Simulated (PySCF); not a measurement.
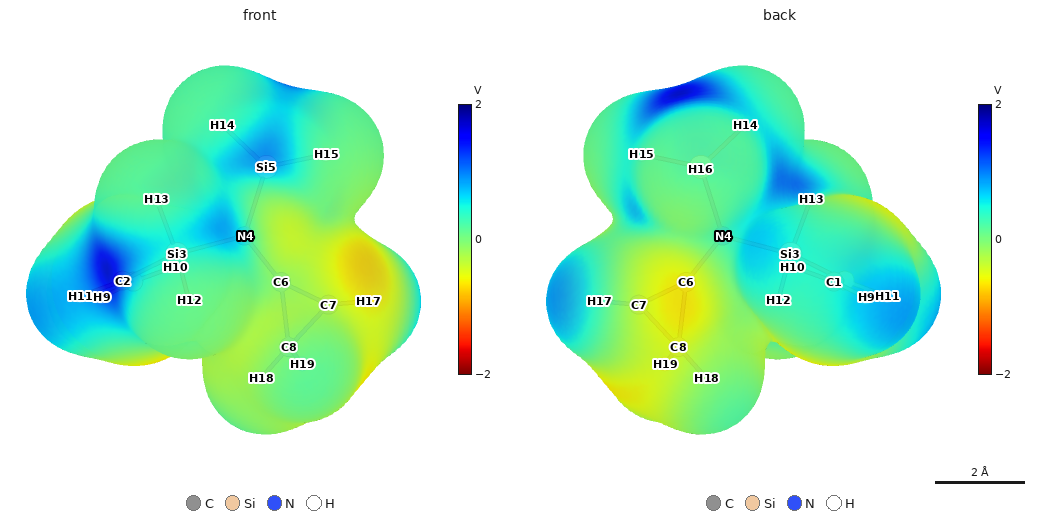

*C$_{5}$H$_{11}$NSi$_{2}$ (SMILES C=C[SiH2]N([SiH3])C1=CC1). The electrostatic potential painted on the density surface at 0.002 e/bohr³, seen from the front and from behind; the colour scale runs from red (negative) to blue (positive).*

Geometry: GFN2-xTB.

Method: PBE0/pcSseg-1, SCF density, gas phase, non-relativistic in PySCF 2.14.0.

| atom | x (Å) | y (Å) | z (Å) |
| --- | --- | --- | --- |
| C | 2.0057 | -0.9817 | 1.0890 |
| C | 2.3063 | -0.5017 | -0.1084 |
| Si | 1.1644 | 0.5906 | -1.1350 |
| N | -0.3805 | 0.7625 | -0.3173 |
| Si | -0.8458 | 2.0084 | 0.8189 |
| C | -1.2511 | -0.2665 | -0.4581 |
| C | -2.3593 | -0.8868 | -0.1693 |
| C | -1.4662 | -1.5502 | -1.1883 |
| H | 2.6769 | -1.6110 | 1.6544 |
| H | 1.0586 | -0.7637 | 1.5578 |
| H | 3.2689 | -0.7524 | -0.5389 |
| H | 0.8977 | -0.0163 | -2.4400 |
| H | 1.6959 | 1.9483 | -1.2598 |
| H | 0.2052 | 3.0161 | 0.7402 |
| H | -2.1504 | 2.5218 | 0.4002 |
| H | -0.9335 | 1.4293 | 2.1629 |
| H | -3.2759 | -0.9722 | 0.3563 |
| H | -0.8879 | -2.4305 | -0.9158 |
| H | -1.7388 | -1.5348 | -2.2412 |

Describe the electrostatic potential map.

Answer. The most negative region (about −0.7 V) lies over the π face of C6 and C7, the most positive (about +1.6 V) over Si3 and Si5.

How polar is the molecule by this calculation?

Answer. Its dipole moment is 1.28 D.

Cost: the PBE0/pcSseg-1 NMR shielding run behind this (19 atoms in its input) took 65 s on one thread of Arm Neoverse V1, with a peak memory of 0.9 GiB. The host was shared, so the time is rough.
